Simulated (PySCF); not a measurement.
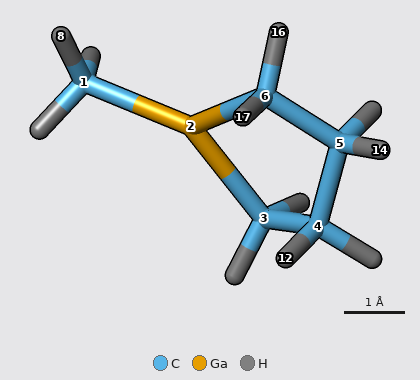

Figure 1. The input geometry (stick view, seen at a tilt; atoms are numbered from 1 in the order of the input). Sticks mark near contacts. Bond lengths as drawn: C–C 1.53 to 1.54 Å, C–Ga 2.06 to 2.07 Å and C–H 1.09 to 1.10 Å.

**Run report: C$_{5}$H$_{11}$Ga, NMR shielding calculation**

The run: NMR shielding calculation of C$_{5}$H$_{11}$Ga, SMILES [CH3][Ga]1[CH2]CC[CH2]1. Method and program: GIAO PBE0/pcSseg-1 NMR shielding, non-relativistic, gas phase (PySCF 2.14.0).

The geometry comes from this level: GFN2-xTB. It belongs to a series of runs on one base structure; here: PBE0/pcSseg-1; aux def2-universal-jkfit. Figures and captions count atoms from 1; the log counts them from 0 in places.

Input
```
{"job": {"kind": "nmr", "xc": "PBE0", "basis": "pcSseg-1", "pop": true, "scf": {"aux": "def2-universal-jkfit"}}, "charge": 0, "multiplicity": 1}
C      3.028011    -0.285666     0.240680
Ga     0.987283    -0.088723     0.083387
C     -0.561825    -1.449921    -0.022834
C     -1.688424    -0.523570    -0.499119
C     -1.624439     0.836653     0.224378
C     -0.283750     1.534980    -0.037211
H      3.417407    -0.930993    -0.551149
H      3.518934     0.687903     0.163395
H      3.304845    -0.732266     1.199490
H     -0.817395    -1.875142     0.954859
H     -0.429046    -2.290385    -0.710282
H     -1.581681    -0.344760    -1.574672
H     -2.671478    -0.972789    -0.330478
H     -2.465906     1.455680    -0.100256
H     -1.735808     0.656127     1.299086
H     -0.115061     2.340549     0.683716
H     -0.288665     1.994352    -1.032900
```

The first line tells a small driver script what to run in PySCF; the rest is the geometry in Å.

Hardware: 1 CPU thread, shared host.

Launched with:
```bash
OMP_NUM_THREADS=1 python <driver script> task.json out
```

Output
```
final grid: 128424 points
cycle   1  E = -2121.1364215387  dE = -2.480e-01  |g| = 1.067e+00  |ddm| = 3.664e+00
cycle   2  E = -2121.0407724070  dE =  9.565e-02  |g| = 1.297e+00  |ddm| = 1.427e+00
cycle   3  E = -2121.2725366884  dE = -2.318e-01  |g| = 7.922e-02  |ddm| = 8.956e-01
cycle   4  E = -2121.2732159703  dE = -6.793e-04  |g| = 3.957e-02  |ddm| = 8.173e-02
cycle   5  E = -2121.2736344798  dE = -4.185e-04  |g| = 5.112e-03  |ddm| = 3.561e-02
cycle   6  E = -2121.2736405294  dE = -6.050e-06  |g| = 1.827e-03  |ddm| = 6.378e-03
cycle   7  E = -2121.2736412540  dE = -7.247e-07  |g| = 4.191e-04  |ddm| = 1.739e-03
cycle   8  E = -2121.2736412911  dE = -3.703e-08  |g| = 2.324e-05  |ddm| = 3.668e-04
cycle   9  E = -2121.2736412912  dE = -1.487e-10  |g| = 9.551e-06  |ddm| = 4.689e-05
converged SCF energy = -2121.2736412912

GIAO shielding tensors (ppm)
atom      isotropic    diamagn.    paramagn.     s11        s22        s33       span
  0 C      183.209     251.800     -68.591    163.288    192.009    194.329     31.041
  1 Ga    1005.092    2637.474   -1632.383    874.519    942.342   1198.415    323.896
  2 C      165.842     251.726     -85.884    151.442    160.407    185.677     34.235
  3 C      153.299     247.790     -94.491    139.860    152.029    168.008     28.149
  4 C      153.372     247.768     -94.396    140.055    152.127    167.934     27.879
  5 C      165.536     251.737     -86.200    151.456    160.157    184.995     33.539
  6 H       31.054      29.263       1.791     26.399     28.293     38.469     12.070
  7 H       30.620      29.381       1.239     25.652     28.583     37.625     11.973
  8 H       31.128      29.174       1.954     26.733     28.074     38.577     11.845
  9 H       31.279      31.116       0.163     26.149     28.689     39.000     12.851
 10 H       30.469      30.897      -0.427     25.679     28.541     37.189     11.510
 11 H       30.663      31.316      -0.652     25.992     28.586     37.412     11.419
 12 H       29.180      29.742      -0.562     23.455     27.750     36.334     12.879
 13 H       29.184      29.716      -0.532     23.472     27.754     36.326     12.854
 14 H       30.661      31.306      -0.646     25.974     28.605     37.403     11.428
 15 H       30.443      30.846      -0.403     25.660     28.511     37.159     11.499
 16 H       31.227      31.053       0.174     26.113     28.639     38.931     12.818
```

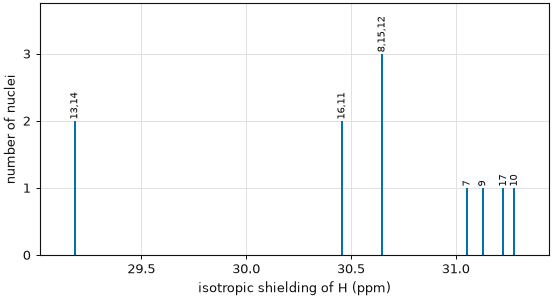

Figure 2. Isotropic shieldings of the hydrogen nuclei in this fixed geometry, labelled by atom number; shielding grows to the right, so chemical shift grows to the left. The least shielded is H13 (29.2 ppm), the most shielded H10 (31.3 ppm).

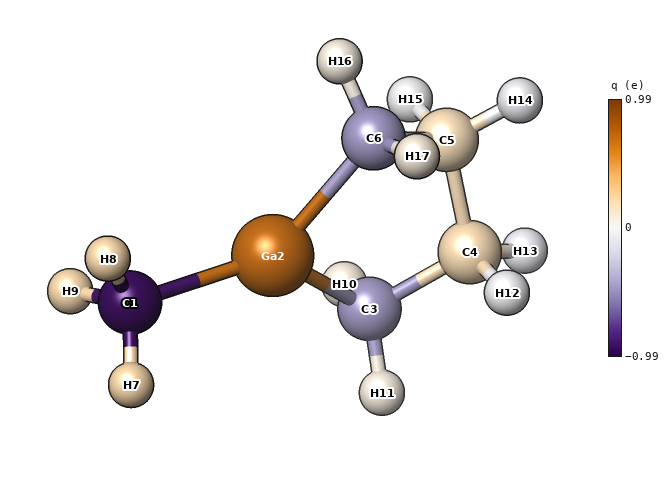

Figure 3. ESP-fitted charges, as the colour of each atom (ball-and-stick view, seen at a tilt; atoms are numbered from 1 in the order of the input). By element: C −0.94 to +0.21, Ga +0.74 and H −0.06 to +0.22 e.

Summary

| quantity | value |
| --- | --- |
| outcome | converged |
| total energy | −2121.273641 hartree |
| HOMO | −6.67 eV |
| LUMO | −0.86 eV |
| dipole moment | 0.59 D |
| isotropic shielding, C | 153.3 to 183.2 ppm |
| isotropic shielding, Ga | 1005.1 ppm |
| isotropic shielding, H | 29.2 to 31.3 ppm |
| wall time | 20 s |
| peak memory | 0.89 GiB |

Remarks

Settings chosen away from the usual ones: PBE0/pcSseg-1; aux def2-universal-jkfit. Spin–orbit coupling is left out, which matters for the heavy atoms.

Hardware used: one thread of Arm Neoverse V2. The machine was shared with other jobs.
